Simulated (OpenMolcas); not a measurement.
**Run report: InClF2, molecular dynamics (part 1 of 4)**

InClF2, computed with CASSCF/ANO-RCC-VDZ, DKH2 (OpenMolcas 26.06).

The geometry comes from this level: PBE0-D4/def2-TZVP.

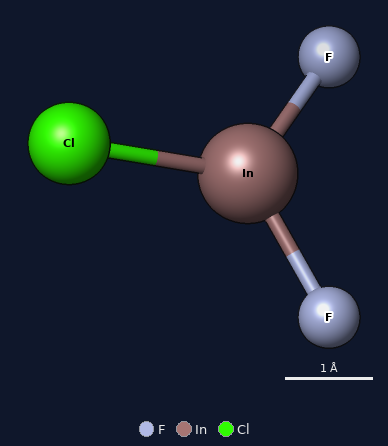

**Figure 1.** The input geometry (ball-and-stick view, seen at a tilt). Sticks mark near contacts.

### Input file
```
* ClF2In CASSCF
&GATEWAY
Coord
4
angstrom
F        0.588200       0.614600       1.749600
In       0.046700      -0.040500       0.025100
F        0.831500      -1.720700      -0.482100
Cl      -1.410900       1.086300      -1.312800
Basis=ANO-RCC-VDZ
Group=NoSym
>>> COPY $CurrDir/step2.RasOrb $Project.RasOrb
>>> EXPORT MOLCAS_MAXITER=10
>>> Do While
&SEWARD
&RASSCF
FileOrb=$Project.RasOrb
Spin=1
Nactel=6 0 0
Inactive=39
Ras2=4
OrbListing=Nothing
OrbAppear=Compact
&ALASKA
&DYNAMIX
VelVer
DT=20
Velo=3
Ther=0
Temp=300
>>> EndDo
```

Launch command:
```bash
export MOLCAS_MEM=1860
pymolcas step8.inp > step8.log
```

### The program's output
```
--- Start Module: gateway ---

                                              &GATEWAY

                       available to each process: 1.9 GB of memory, 1 thread

++    Symmetry information:
      ---------------------

                    Character Table for C1

                             E
                    a        1  x, y, xy, Rz, z, xz, Ry, yz, Rx, I
--

++    Basis set information:
      ----------------------

      Basis set label: F.ANO-RCC...3S2P.

      Electronic valence basis set:
      ------------------
      Associated Effective Charge   9.000000 au
      Associated Actual Charge      9.000000 au
      Nuclear Model: Point charge

      Shell  nPrim  nBasis  Cartesian Spherical Contaminant
         s      14       3        X
         p       9       2        X

      Basis set label: IN.ANO-RCC...6S5P2D.

      Electronic valence basis set:
      ------------------
      Associated Effective Charge  49.000000 au
      Associated Actual Charge     49.000000 au
      Nuclear Model: Point charge

      Shell  nPrim  nBasis  Cartesian Spherical Contaminant
         s      22       6        X
         p      19       5        X
         d      13       2                 X

      Basis set label: F.ANO-RCC...3S2P.

      Electronic valence basis set:
      ------------------
      Associated Effective Charge   9.000000 au
      Associated Actual Charge      9.000000 au
      Nuclear Model: Point charge

      Shell  nPrim  nBasis  Cartesian Spherical Contaminant
         s      14       3        X
         p       9       2        X

      Basis set label: CL.ANO-RCC...4S3P.

      Electronic valence basis set:
      ------------------
      Associated Effective Charge  17.000000 au
      Associated Actual Charge     17.000000 au
      Nuclear Model: Point charge

      Shell  nPrim  nBasis  Cartesian Spherical Contaminant
         s      17       4        X
         p      12       3        X
--

++    Molecular structure info:
      -------------------------

                    ************************************************
                    **** Cartesian Coordinates / bohr, angstrom ****
                    ************************************************

     Center  Label                x              y              z                     x              y              z
        1      F1               1.111537       1.161426       3.306265              0.588200       0.614600       1.749600
        2      IN2              0.088250      -0.076534       0.047432              0.046700      -0.040500       0.025100
        3      F3               1.571307      -3.251652      -0.911037              0.831500      -1.720700      -0.482100
        4      CL4             -2.666215       2.052809      -2.480832             -1.410900       1.086300      -1.312800

                    ***************************************
                    *    InterNuclear Distances / bohr    *
                    ***************************************

               1 F1            2 IN2           3 F3            4 CL4
    1 F1       0.000000
    2 IN2      3.633132        0.000000
    3 F3       6.121460        3.633111        0.000000
    4 CL4      6.968247        4.302709        6.968368        0.000000

                    *******************************************
                    *    InterNuclear Distances / angstrom    *
                    *******************************************

               1 F1            2 IN2           3 F3            4 CL4
    1 F1       0.000000
    2 IN2      1.922571        0.000000
    3 F3       3.239337        1.922559        0.000000
    4 CL4      3.687438        2.276895        3.687502        0.000000
--

            Nuclear Potential Energy            493.51066054 au

--- Stop Module: gateway /rc=_RC_ALL_IS_WELL_ ---

>>> COPY step2.RasOrb step8.RasOrb

>>> EXPORT MOLCAS_MAXITER = 10

--- Start Module: seward ---

                                              &SEWARD

                       available to each process: 1.9 GB of memory, 1 thread

               SEWARD will generate:
                  Multipole Moment integrals up to order  2
                  Kinetic Energy integrals
                  Nuclear Attraction integrals (point charge)
                  One-Electron Hamiltonian integrals
                  Velocity integrals
                  Relativistic Douglas-Kroll-Hess integrals:
                    - Parametrization         : EXP
                    - DKH order of Hamiltonian: 2
                    - DKH order of Properties : 0
                         - multipole moment operators
                         - electric potential operators
                         - contact operators
                  Orbital angular momentum around ( -0.1710   0.1239  -0.1905 )
                  Velocity quadrupole around ( -0.1710   0.1239  -0.1905 )
                  Atomic mean-field integrals
                  Two-Electron Repulsion integrals

                   Integrals are discarded if absolute value <: 1.00E-14
                   Integral cutoff threshold is set to       <: 1.00E-16

            Nuclear Potential Energy            493.51066054 au

      Basis set specifications :
      Symmetry species         a
      Basis functions           62

--- Stop Module: seward /rc=_RC_ALL_IS_WELL_ ---
--- Module seward spent 5 seconds ---

--- Start Module: rasscf ---

                                              &RASSCF

                       available to each process: 1.9 GB of memory, 1 thread

      Header of the ONEINT file:
      --------------------------

      OrdInt status: non-squared

      Cartesian coordinates in angstrom:
      -----------------------------------------------------
      No.  Label        X            Y            Z
      -----------------------------------------------------
       1   F1         0.58820000   0.61460000   1.74960000
       2   IN2        0.04670000  -0.04050000   0.02510000
       3   F3         0.83150000  -1.72070000  -0.48210000
       4   CL4       -1.41090000   1.08630000  -1.31280000
      -----------------------------------------------------
      Nuclear repulsion energy =  493.51066054

++    Wave function specifications:
      -----------------------------

      Number of closed shell electrons          78
      Number of electrons in active shells       6
      Max number of holes in RAS1 space          0
      Max nr of electrons in RAS3 space          0
      Number of inactive orbitals               39
      Number of active orbitals                  4
      Number of secondary orbitals              19
      Spin quantum number                      0.0
      State symmetry                             1
--

++    Orbital specifications:
      -----------------------

      Symmetry species                           1
                                                 a
      Frozen orbitals                            0
      Inactive orbitals                         39
      Active orbitals                            4
      RAS1 orbitals                              0
      RAS2 orbitals                              4
      RAS3 orbitals                              0
      Secondary orbitals                        19
      Deleted orbitals                           0
      Number of basis functions                 62
--

++    CI expansion specifications:
      ----------------------------

      Number of CSFs                            10
      Number of spin combinations               10
      Number of determinants                    16
      Number of root(s) required                 1
      Root chosen for geometry opt.              1
      CI root used                               1

      highest root included in the CI            1
      max. size of the explicit Hamiltonian     10
--

++    Optimization specifications:
      ----------------------------

      RASSCF algorithm: Conventional
      Maximum number of macro iterations       200
      Maximum number of SX iterations          100
      Threshold for RASSCF energy            1.000E-08
      Threshold for max MO rotation          1.000E-01
      Threshold for max BLB element          1.000E-04
      Level shift parameter                  5.000E-01
      Make Quasi-Newton update
--

      The MO-coefficients are taken from the file:
      step8.RasOrb
      Title: RASSCF average (pseudo-natural) orbitals

      Total molecular charge    0.00

      ************************************************************************************************************************
      *                                            Wave function control section                                             *
      ************************************************************************************************************************

                                         RASSCF iterations: Energy and convergence statistics
                                         ----------------------------------------------------

          iter iter root      energy       change     param      element    value   shift minimum  type update hh:mm:ss
 Nr of preliminary CI iterations:   1
      Total energies have been shifted. Add                -6000.00 au
        1   1    5    1  -537.19172068    0.00E+00  -9.63E-05   34  54 1  5.79E-06   0.00   0.00    SX    NO    0:00:00
        2   1    5    1  -537.19172068   -2.02E-10  -6.77E-05   26  62 1 -2.30E-06   0.00   0.00    SX    NO    0:00:00
        3   1    4    1  -537.19172068   -2.46E-11   5.21E-05   36  58 1 -2.22E-06   0.00   0.00    SX    NO    0:00:00
        4   1    4    1  -537.19172068   -1.91E-11  -3.98E-05   26  62 1 -1.60E-06   0.00   0.00    SX    NO    0:00:00
      Convergence after  4 iterations
        5   1    4    1  -537.19172068   -1.82E-12  -3.98E-05   26  62 1  1.32E-06   0.00   0.00    SX    NO    0:00:00

      ************************************************************************************************************************
                                                      Wave function printout:
                       occupation of active orbitals, and spin coupling of open shells (u,d: Spin up or down)
      ************************************************************************************************************************

      Note: transformation to natural orbitals
      has been made, which may change the order of the CSFs.

      printout of CI-coefficients larger than  0.05 for root  1
      energy=   -6537.191721
      conf/sym  1111     Coeff  Weight
             1  2220   0.99292 0.98588
            10  0222  -0.11786 0.01389

      Natural orbitals and occupation numbers for root  1
      sym 1:   1.972216   1.999748   1.999803   0.028233

      ************************************************************************************************************************
      *                                                    Final results                                                     *
      ************************************************************************************************************************

++    Final optimization conditions:
      ------------------------------

      Average CI energy                           -6537.19172068
      RASSCF energy for state  1                  -6537.19172068
      Super-CI energy                                -0.00000000
      RASSCF energy change                           -0.00000000
      Max change in MO coefficients              -2.878E-05
      Max non-diagonal density matrix element    -3.984E-05
      Maximum BLB matrix element                  1.324E-06
      (orbital pair  26,  62 in symmetry   1)
      Norm of electronic gradient            3.472E-06
--

      Final state energy(ies):
      ------------------------

::    RASSCF root number  1 Total energy:  -6537.19172068
      Von Neumann Entropy (Root   1) =  0.10699

      Mulliken population analysis for root number:  1
      -----------------------------------------------

++    Molecular charges:
      ------------------

      Mulliken charges per centre
      ---------------------------

                F1      IN2     F3      CL4
      Total    9.7536 47.0872  9.6968 17.4624

      N-E     -0.7536  1.9128 -0.6968 -0.4624

      Total electronic charge=   84.000000

      Total            charge=   -0.000000
--

      Expectation values of various properties for root number:  1
      -----------------------------------------------------------

++    Molecular properties:
      ---------------------

      Charge (e):
                      =   -0.0000
      Dipole Moment (debye):
      Origin of the operator (angstrom)=   -0.0905    0.0656   -0.1008
                   X= -5.4212E-01               Y=  1.9604E-01               Z= -7.5166E-01           Total=  9.4727E-01
      Quadrupole Moment (debye*angstrom):
      Origin of the operator (angstrom)=   -0.0905    0.0656   -0.1008
                  XX= -4.9391E+01              XY=  6.7386E+00              XZ= -6.4623E+00              YY= -5.5196E+01
                  YZ= -3.4867E+00              ZZ= -5.7157E+01
      In traceless form (debye*angstrom)
                  XX=  6.7852E+00              XY=  1.0108E+01              XZ= -9.6934E+00              YY= -1.9218E+00
                  YZ= -5.2301E+00              ZZ= -4.8634E+00
--

      LoProp population analysis for root number:  1
      -----------------------------------------------

++    LoProp analysis:
      ----------------

++    Static properties:
      ------------------

      LoProp Charges per center

                   F1       IN2      F3       CL4
      Nuclear      9.0000  49.0000   9.0000  17.0000
      Electronic  -9.6232 -47.4791  -9.5711 -17.3266

      Total       -0.6232   1.5209  -0.5711  -0.3266
--

      Natural Bond Order analysis for root number:  1

++    Natural Bond Order analysis
      ---------------------------
      Based on LoProp computed density
      -------------------------------------------------------------------------------------
      Atom A       Atom B       Bond Order
      -------------------------------------------------------------------------------------
      NBO located      1.000 non-bonded electrons on atom F1
      NBO located      1.001 non-bonded electrons on atom F1
      NBO located      1.018 non-bonded electrons on atom F1
      NBO located      1.002 non-bonded electrons on atom IN2
      NBO located      0.990 non-bonded electrons on atom IN2
      NBO located      0.992 non-bonded electrons on atom IN2
      NBO located      0.992 non-bonded electrons on atom IN2
      NBO located      0.994 non-bonded electrons on atom IN2
      NBO located      0.995 non-bonded electrons on atom IN2
      NBO located      0.996 non-bonded electrons on atom IN2
      NBO located      0.997 non-bonded electrons on atom IN2
      NBO located      0.999 non-bonded electrons on atom IN2
      NBO located      1.000 non-bonded electrons on atom IN2
      NBO located      1.000 non-bonded electrons on atom IN2
      NBO located      1.000 non-bonded electrons on atom IN2
      NBO located      1.000 non-bonded electrons on atom IN2
      NBO located      1.000 non-bonded electrons on atom IN2
      NBO located      1.000 non-bonded electrons on atom IN2
      NBO located      1.000 non-bonded electrons on atom IN2
      NBO located      1.000 non-bonded electrons on atom IN2
      NBO located      1.000 non-bonded electrons on atom IN2
      NBO located      1.000 non-bonded electrons on atom IN2
      NBO located      1.000 non-bonded electrons on atom IN2
      NBO located      1.000 non-bonded electrons on atom IN2
      NBO located      1.000 non-bonded electrons on atom IN2
      NBO located      1.000 non-bonded electrons on atom IN2
      NBO located      1.000 non-bonded electrons on atom F3
      NBO located      0.999 non-bonded electrons on atom F3
      NBO located      1.018 non-bonded electrons on atom F3
      NBO located      0.998 non-bonded electrons on atom CL4
      NBO located      1.001 non-bonded electrons on atom CL4
      NBO located      1.000 non-bonded electrons on atom CL4
      NBO located      1.000 non-bonded electrons on atom CL4
      NBO located      1.000 non-bonded electrons on atom CL4
      NBO located      1.000 non-bonded electrons on atom CL4
      The remaining    7.332 electrons are to be considered as diffuse
--

--

      Average orbitals are written to the RASORB file
      Natural orbitals for root   1 are written to the RASORB.1 file
      Spin density orbitals for root   1 are written to the SPDORB.1 file

--- Stop Module: rasscf /rc=_RC_ALL_IS_WELL_ ---
--- Module rasscf spent 1 second ---

--- Start Module: alaska ---

                                              &ALASKA

                       available to each process: 1.9 GB of memory, 1 thread

                     Threshold for contributions to the gradient: 1.000E-07

                    ********************************************
                    * Symmetry Adapted Cartesian Displacements *
                    ********************************************

           Irreducible representation : a
           Basis function(s) of irrep: x, y, xy, Rz, z, xz, Ry, yz, Rx, I

 Basis Label        Type   Center Phase
   1   F1           x         1     1
   2   F1           y         1     1
   3   F1           z         1     1
   4   IN2          x         2     1
   5   IN2          y         2     1
   6   IN2          z         2     1
   7   F3           x         3     1
   8   F3           y         3     1
   9   F3           z         3     1
  10   CL4          x         4     1
  11   CL4          y         4     1
  12   CL4          z         4     1

                     No automatic utilization of translational and rotational invariance of the energy is employed.
```

Run time: the OpenMolcas run behind this (4 atoms in its input) took 4.9 min (wall time) on one thread of AMD EPYC 7R43 (Zen 3). The host was shared, so the time is rough.
